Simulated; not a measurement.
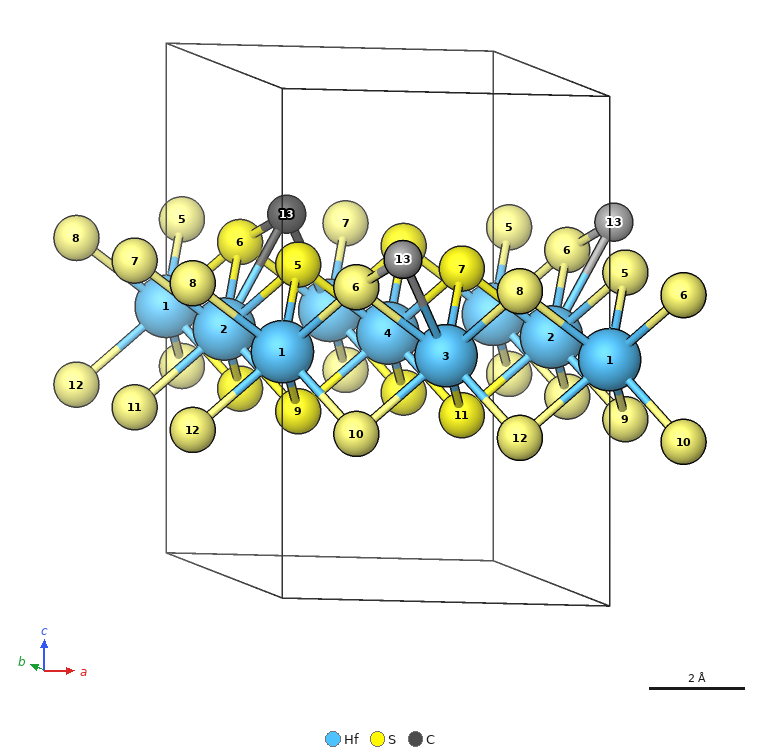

Fig. 1: The input geometry (ball-and-stick view of the cell of the calculation, with the vacuum cut short, seen slightly off an axis; neighbours outside the cell are drawn fainter; atoms are numbered from 1 in the order of the input).

Geometry relaxation, with input and output: Hf4CS8 (part 1 of 3)

System: Hf4CS8 (slab, 13 atoms in the cell).
Method: DFT PBE+D3(BJ), scalar-relativistic, plane waves, PAW, PAW set soft_1, spin-polarised.

The input holds or restrains some coordinates. Figures and captions count atoms from 1; the log counts them from 0 in places.

### Input
```yaml
crystal:
  lattice:
    - [7.0257871855, 0.0, 0.0]
    - [-3.5128935927, 6.0845101842, 0.0]
    - [0.0, 0.0, 18.6400026982]
  atoms:
    - { symbol: Hf, position: [0.0, 0.0, 0.2988197716] }
    - { symbol: Hf, position: [0.0, 0.5, 0.2988197716] }
    - { symbol: Hf, position: [0.5, 0.0, 0.2988197716] }
    - { symbol: Hf, position: [0.5, 0.5, 0.2988197716] }
    - { symbol: S, position: [0.1666666667, 0.3333333333, 0.3830472996] }
    - { symbol: S, position: [0.1666666667, 0.8333333333, 0.3830472996] }
    - { symbol: S, position: [0.6666666667, 0.3333333333, 0.3830472996] }
    - { symbol: S, position: [0.6666666667, 0.8333333333, 0.3830472996] }
    - { symbol: S, position: [0.1666666667, 0.3333333333, 0.2145922436] }
    - { symbol: S, position: [0.1666666667, 0.8333333333, 0.2145922436] }
    - { symbol: S, position: [0.6666666667, 0.3333333333, 0.2145922436] }
    - { symbol: S, position: [0.6666666667, 0.8333333333, 0.2145922436] }
    - { symbol: C, position: [0.25, 0.6666666667, 0.4243737222], spin: 2.0 }
basis:
  ecutwfc: 420
kpoints:
  mp_grid: { grid: [6, 6, 1] }
hamiltonian:
  xc: pbe
  pseudopotentials: { kind: paw, paw: { folder: soft_1 } }
  dispersion: d3bj
scf:
  occupations: { method: gaussian, width: 0.05 }
output:
  forces: true
  eigenvalues: true
  populations: true
magnetization:
  spin_polarized: true
relax:
  adjacent_minimum: "off"
  f_tol: 0.025
  max_steps: 16
  constraints:
    - { sites: [0, 1, 2, 3, 4, 5, 6, 7, 8, 9, 10, 11] }
    - { sites: [12], fix: xy }
efield:
  axis: 3
  dipole_correction: true
  ramp_width: 0.04
```

Machine: 2 threads of AMD EPYC (Zen 5), 32 GiB of memory available, shared host.

Command:
```bash
dft run input.yaml --threads 2 --pin off --max-ram 6144MiB --backend cpu --events-out ev --progress --plain --runs-dir out
```

### Output
```
Engine: dft, x86_64-unknown-linux-gnu
Pseudopotentials: kind: paw
Pseudopotential: Hf, paw, valence charge 26, recommended cutoff 420 eV (normal), [file]
Pseudopotential: S, paw, valence charge 6, recommended cutoff 420 eV (normal), [file]
Pseudopotential: C, paw, valence charge 4, recommended cutoff 420 eV (normal), [file]
Functional definition: PBE
  parameter kappa = 0.804
  parameter beta = 0.06672455060314922
  exchange = pbe_x(kappa = kappa, mu = beta*pi^2/3)
  correlation = pbe_c(beta = beta)
Crystal: 13 atoms, lattice volume = 796.832 Å³
Basis set: ecut = 420 eV, 15537 PW (Γ), exchange–correlation on 96×96×250 points (8 copies of the dense FFT grid, shifted against one another)
Bands: 95, of which v1, the nominal top of the filled ones, is band 78 counted from 1 (77 counted from 0)
Symmetry: 1 space group operations
k-points: 20 of 36 (time reversal used)
Non-local potential: Hf, projectors of the file, l = 0: 3, l = 1: 2, l = 2: 2, l = 3: 3
Non-local potential: S, projectors of the file, l = 0: 2, l = 1: 2, l = 2: 1
Non-local potential: C, projectors of the file, l = 0: 2, l = 1: 2, l = 2: 1
PAW form: soft (Blöchl's): semilocal exchange-correlation on the pseudo side does not see the compensation charge
PAW one-centre angular grid: Hf, 590 points (default); XC on 64 Gauss nodes
PAW one-centre angular grid: S, 110 points (default); XC on 64 Gauss nodes
PAW one-centre angular grid: C, 110 points (default); XC on 64 Gauss nodes
Initial density: superposition of atomic densities (neutral atoms: chi_scale 0, normalization atom)
Starting moments: Σ|m| = 2 μB on 1 of 13 sites
Initial wavefunctions: pseudopotential atomic-orbital guess
Functional: x = pbe(κ = 0.804, μ = 0.2195149727645171), c = pbe(β = 0.06672455060314922)
SCF iter   1: F=—  HF=-70372.249323 eV  |F-HF|=—  |Δ(HF+E_count)|=         —  Δρ=1.68e-2 (↑1.64e-2 ↓1.68e-2)  dr2=1.18e1  dr2_m=4.58e-1  M=0.753 μB ∫|m|=1.013 μB  β_m=0.48  ethr=3.10e-3  p=-0.000 e·Å  D=-8.24e-6 V/Å  ΔV_dip=0.00 eV  dr2_dipole=1.91e-1  V_vac-E_F(+/−)=6.19/6.19 eV  ⟨swp⟩=7.8  Hψ=17407  notcnv=0  defer=73
Mixer restart at iter 1: flushing history
efield: sawtooth ramp at fractional position 0.7995 (placed from the atoms, in the widest stretch of the axis that holds none; the zero of the levels goes with the place), width 0.0400; the density the first Hamiltonian is built on has a dipole p = -0.000 e·Å; the dipole correction subtracts the counter field D = -8.24e-6 V/Å, which shifts the + side's vacuum level by +0.00 eV against the − side's; the planar-averaged density in the ramp window peaks in size at 3.6e-6 e/Å³
preconditioner: auto → LDOS  [metal: Δε(μ)=0.014 eV  Ē_g=11.351 eV  σ=0.050 eV  W_gap=0.16  n_scr=126 (ndim 8)  ℏωp=14.6 eV  f_vac=0.640  D(μ)=5.59/eV (n_scr^D=24)]
spin=Collinear: LDOS preconditioning applied to the charge; magnetization (m = ρ↑ − ρ↓) channel mixes plain (no charge-response kernel on spin).
SCF iter   2: F=—  HF=-70370.463014 eV  |F-HF|=—  |Δ(HF+E_count)|=    1.79e0  Δρ=1.06e-2 (↑1.06e-2 ↓1.04e-2)  dr2=4.06e0  dr2_m=1.98e-1  M=0.635 μB ∫|m|=0.874 μB  β_m=0.48  ethr=3.10e-3  p=0.038 e·Å  D=8.70e-3 V/Å  ΔV_dip=-0.16 eV  dr2_dipole=5.94e-2  V_vac-E_F(+/−)=5.81/5.97 eV  ⟨swp⟩=2.5  Hψ=5603  notcnv=0  defer=454
density mixer auto → msr1: a metal under ldos (density of states about μ 0.55 of a free-electron gas's, 126 screened modes)
SCF iter   3: F=—  HF=-70369.974923 eV  |F-HF|=—  |Δ(HF+E_count)|=   4.88e-1  Δρ=4.14e-3 (↑4.14e-3 ↓3.30e-3)  dr2=3.09e-1  dr2_m=2.28e-2  M=0.418 μB ∫|m|=0.597 μB  β_m=0.61  ethr=2.60e-3  p=0.082 e·Å  D=1.87e-2 V/Å  ΔV_dip=-0.35 eV  dr2_dipole=2.75e-4  V_vac-E_F(+/−)=5.55/5.90 eV  ⟨swp⟩=3.0  Hψ=6354  notcnv=0  defer=454
SCF iter   4: F=—  HF=-70370.018222 eV  |F-HF|=—  |Δ(HF+E_count)|=   4.33e-2  Δρ=1.33e-3 (↑1.33e-3 ↓1.10e-3)  dr2=2.06e-2  dr2_m=4.31e-3  M=0.318 μB ∫|m|=0.425 μB  β_m=0.59  ethr=1.98e-4  p=0.073 e·Å  D=1.66e-2 V/Å  ΔV_dip=-0.31 eV  dr2_dipole=2.28e-4  V_vac-E_F(+/−)=5.63/5.94 eV  ⟨swp⟩=3.0  Hψ=7389  notcnv=0  defer=450
SCF iter   5: F=—  HF=-70370.030302 eV  |F-HF|=—  |Δ(HF+E_count)|=         —  Δρ=8.38e-4 (↑8.38e-4 ↓7.98e-4)  dr2=3.78e-3  dr2_m=4.00e-3  M=0.237 μB ∫|m|=0.305 μB  β_m=0.59  ethr=1.32e-5  p=0.078 e·Å  D=1.77e-2 V/Å  ΔV_dip=-0.33 eV  dr2_dipole=1.72e-5  V_vac-E_F(+/−)=5.62/5.94 eV  ⟨swp⟩=2.0  Hψ=7038  notcnv=0  defer=450
SCF iter   6: F=—  HF=-70370.032067 eV  |F-HF|=—  |Δ(HF+E_count)|=   1.77e-3  Δρ=4.87e-4 (↑4.42e-4 ↓4.87e-4)  dr2=8.72e-4  dr2_m=1.36e-3  M=0.203 μB ∫|m|=0.251 μB  β_m=0.80  ethr=2.43e-6  p=0.080 e·Å  D=1.81e-2 V/Å  ΔV_dip=-0.34 eV  dr2_dipole=4.17e-5  V_vac-E_F(+/−)=5.63/5.96 eV  ⟨swp⟩=3.3  Hψ=8948  notcnv=0  defer=450
SCF iter   7: F=—  HF=-70370.034264 eV  |F-HF|=—  |Δ(HF+E_count)|=   2.20e-3  Δρ=2.91e-4 (↑2.87e-4 ↓2.91e-4)  dr2=1.40e-3  dr2_m=5.18e-4  M=0.152 μB ∫|m|=0.180 μB  β_m=0.74  ethr=5.59e-7  p=0.077 e·Å  D=1.75e-2 V/Å  ΔV_dip=-0.33 eV  dr2_dipole=6.42e-5  V_vac-E_F(+/−)=5.62/5.94 eV  ⟨swp⟩=3.0  Hψ=7710  notcnv=0  defer=450
SCF iter   8: F=—  HF=-70370.034473 eV  |F-HF|=—  |Δ(HF+E_count)|=   2.09e-4  Δρ=1.54e-4 (↑1.54e-4 ↓1.46e-4)  dr2=4.57e-5  dr2_m=1.57e-4  M=0.113 μB ∫|m|=0.130 μB  β_m=0.87  ethr=5.59e-7  p=0.081 e·Å  D=1.83e-2 V/Å  ΔV_dip=-0.34 eV  dr2_dipole=1.95e-7  V_vac-E_F(+/−)=5.62/5.96 eV  ⟨swp⟩=2.4  Hψ=6420  notcnv=0  defer=450
SCF iter   9: F=—  HF=-70370.034828 eV  |F-HF|=—  |Δ(HF+E_count)|=   3.56e-4  Δρ=6.68e-5 (↑6.27e-5 ↓6.68e-5)  dr2=5.09e-5  dr2_m=2.36e-5  M=0.063 μB ∫|m|=0.073 μB  β_m=0.94  ethr=2.93e-8  p=0.080 e·Å  D=1.81e-2 V/Å  ΔV_dip=-0.34 eV  dr2_dipole=2.98e-6  V_vac-E_F(+/−)=5.62/5.96 eV  ⟨swp⟩=4.0  Hψ=10249  notcnv=0  defer=450
SCF iter  10: F=—  HF=-70370.034942 eV  |F-HF|=—  |Δ(HF+E_count)|=   1.14e-4  Δρ=3.33e-5 (↑2.97e-5 ↓3.33e-5)  dr2=2.64e-5  dr2_m=4.06e-6  M=0.028 μB ∫|m|=0.033 μB  β_m=0.86  ethr=2.93e-8  p=0.081 e·Å  D=1.83e-2 V/Å  ΔV_dip=-0.34 eV  dr2_dipole=3.05e-6  V_vac-E_F(+/−)=5.62/5.96 eV  ⟨swp⟩=3.0  Hψ=8066  notcnv=0  defer=450
SCF iter  11: F=—  HF=-70370.034954 eV  |F-HF|=—  |Δ(HF+E_count)|=   1.17e-5  Δρ=1.86e-5 (↑1.72e-5 ↓1.86e-5)  dr2=2.09e-6  dr2_m=1.96e-6  M=0.021 μB ∫|m|=0.025 μB  β_m=0.90  ethr=1.69e-8  p=0.080 e·Å  D=1.82e-2 V/Å  ΔV_dip=-0.34 eV  dr2_dipole=2.10e-8  V_vac-E_F(+/−)=5.62/5.96 eV  ⟨swp⟩=2.0  Hψ=6887  notcnv=0  defer=450
SCF iter  12: F=—  HF=-70370.034965 eV  |F-HF|=—  |Δ(HF+E_count)|=   1.14e-5  Δρ=1.16e-5 (↑1.16e-5 ↓1.11e-5)  dr2=1.54e-6  dr2_m=6.90e-7  M=0.013 μB ∫|m|=0.015 μB  β_m=0.83  ethr=1.34e-9  p=0.080 e·Å  D=1.82e-2 V/Å  ΔV_dip=-0.34 eV  dr2_dipole=5.90e-8  V_vac-E_F(+/−)=5.62/5.96 eV  ⟨swp⟩=3.0  Hψ=8166  notcnv=0  defer=450
SCF iter  13: F=—  HF=-70370.034969 eV  |F-HF|=—  |Δ(HF+E_count)|=   3.68e-6  Δρ=6.12e-6 (↑6.12e-6 ↓5.55e-6)  dr2=2.00e-7  dr2_m=2.18e-7  M=0.007 μB ∫|m|=0.008 μB  β_m=0.89  ethr=9.89e-10  p=0.080 e·Å  D=1.82e-2 V/Å  ΔV_dip=-0.34 eV  dr2_dipole=4.75e-9  V_vac-E_F(+/−)=5.62/5.96 eV  ⟨swp⟩=3.0  Hψ=7790  notcnv=0  defer=450
SCF iter  14: F=—  HF=-70370.034971 eV  |F-HF|=—  |Δ(HF+E_count)|=   1.63e-6  Δρ=2.95e-6 (↑2.95e-6 ↓2.74e-6)  dr2=1.50e-7  dr2_m=3.54e-8  M=0.002 μB ∫|m|=0.003 μB  β_m=0.78  ethr=1.28e-10  p=0.080 e·Å  D=1.82e-2 V/Å  ΔV_dip=-0.34 eV  dr2_dipole=4.96e-11  V_vac-E_F(+/−)=5.62/5.96 eV  ⟨swp⟩=12.6  Hψ=20545  notcnv=0
SCF iter  15: F=-70370.034971 eV  HF=-70370.034971 eV  |F-HF|=2.90e-8  |Δ(HF+E_count)|=   2.36e-7  Δρ=1.23e-6 (↑1.23e-6 ↓1.07e-6)  dr2=2.38e-8  dr2_m=5.12e-9  M=0.001 μB ∫|m|=0.001 μB  ethr=9.60e-11  p=0.080 e·Å  D=1.82e-2 V/Å  ΔV_dip=-0.34 eV  dr2_dipole=7.23e-11  V_vac-E_F(+/−)=5.62/5.96 eV  ⟨swp⟩=4.8  Hψ=11615  notcnv=0
WARN: the starting moments were not kept: the SCF closed with an absolute magnetisation of 7.8e-4 μB, where they sum to 2 μB in size (1 site). That is at most 0.1 of that sum. Measured as dr2_m measures the in/out step, that magnetisation stands 1.8e-8 eV from none, at or under the dr2_threshold of 1.6e-5 eV: it is no larger than a step whose dr2_m would equal this threshold. The system may hold no moment; this SCF shows only that its start led to no more than that. To try another start: raise the starting moments (crystal.atoms[].spin, magnetization.per_species, magnetization.initial_magnetization, or on a non-collinear deck that types none of these the spinor_matrix: blocks that start its atoms; where the total moment is fixed, keep their sum and leave initial_magnetization as it is; typed ones take the place of any that the run laid by itself, positive ones on a crystal's lanthanoids without a Hubbard term where scf.initial_density.shell_occupations: [] is typed) or, if the notice of its spin-set hold's release reads "site moments contracting" or "site moments show no strong build", lengthen the hold (scf.mixing.spin_hold: { on: { confirm: 4 } }). Each may lead to a state that holds a moment. A second SCF, from the converged charge density, with the starting moments and any scf.initial_density.shell_occupations laid on it anew, would have followed, and was not run: the deck does not ask for one (magnetization.retry_lost_moments is false, the default). To let it run, set magnetization.retry_lost_moments: true and run the deck again, where that key's refused combinations let it; where memory then withholds it, that run's warning says so.
SCF 1 converged in 15 iterations: F = -70370.034971 eV  dr2 = 2.38e-8
  greatest PAW one-centre occupation: 0.999 electrons in one spin orbital (limit 2), on the Hf atom at site 3 (counted from 0), in its partial waves of l = 0
relax step   1: F+E_penalty+E_count = -70370.03497102 eV  Δ(F+E_penalty+E_count) = +0.000e0 eV  max|allowed force component| = 5.873e-1 eV/Å  Δτ_max = 0.0000 Å  (15 SCF iters, dr2 threshold 1.56e-5 eV, accepted)
Initial density: handed on by an earlier stage of this run
Starting moments: Σ|m| = 2 μB on 1 of 13 sites; this step starts from the density that it was given
Initial wavefunctions: those handed on with the density
iter 1 solved again at ethr=5.83e-6 eV; its pass at ethr=3.10e-3 eV (dr2=9.10e-3 eV) is discarded
```

The PBE+D3(BJ) relaxation behind this (13 atoms in its input) needed 4.5 min of wall time on 2 threads of AMD EPYC 9R45 (Zen 5). The machine was shared, so the time is rough. The program was a development build.
